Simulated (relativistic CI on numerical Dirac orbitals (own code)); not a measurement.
Relativistic CI calculation for Pt²⁺

- system: Pt²⁺.
- method: Dirac-Coulomb-Breit CI, KLI orbitals optimised for each configuration, model QED (radiative potential, 1s self-energy scaled to tabulated hydrogen-like ionisation energies), valence Slater integrals scaled by 0.8, one configuration in a parametric crystal field (relativistic CI on numerical Dirac orbitals, in-house)

## The input
```
atom Pt  Z=78  charge=2  electrons=76
nucleus A=195  rms_radius_fm=5.4270
hamiltonian dirac-coulomb  breit=on  qed=on  c_scale=1
orbitals kli  potential=per-configuration
slater_scale 0.8
correlation none
mixing on
configurations
  [Xe] 4f14 5d8
end
crystal_field D3d 10Dq=29950 Dsigma=130 Dtau=490
```

The program writes its results to a structured record and prints no log; tables and figures of this report are taken from that record.

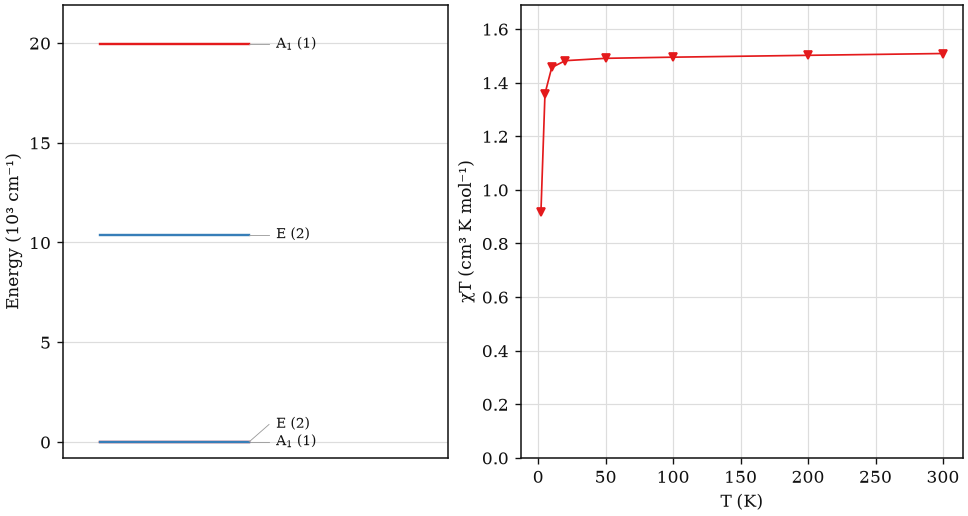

**Figure 1.** Pt²⁺ (5d⁸) in a field of D3d symmetry with 10Dq = 29,950, Dσ = 130, Dτ = 490 cm⁻¹. Labels give the double-group representation and, in brackets, the degeneracy; the lowest 4 of 30 levels are drawn. One open-shell configuration in a parametric field without covalency; powder susceptibility by Van Vleck's formula. The ground level is A₁, a singlet, with total spin S = 0.99 (from expectation values). The next level lies at 4.2 cm⁻¹ (E). The field lowers the ground state by 32,600 cm⁻¹ against the free ion. χT is 0.916 cm³ K mol⁻¹ at 2 K, 1.49 at 50 K and 1.51 at 300 K, an effective moment of 3.47 μB at room temperature.

## Summary

- outcome: converged
- levels computed: 30
- hardware: 1 CPU thread, shared host

## Remarks

To bear in mind: the configuration is the one typed, which at low charge need not be the free ion's ground configuration.
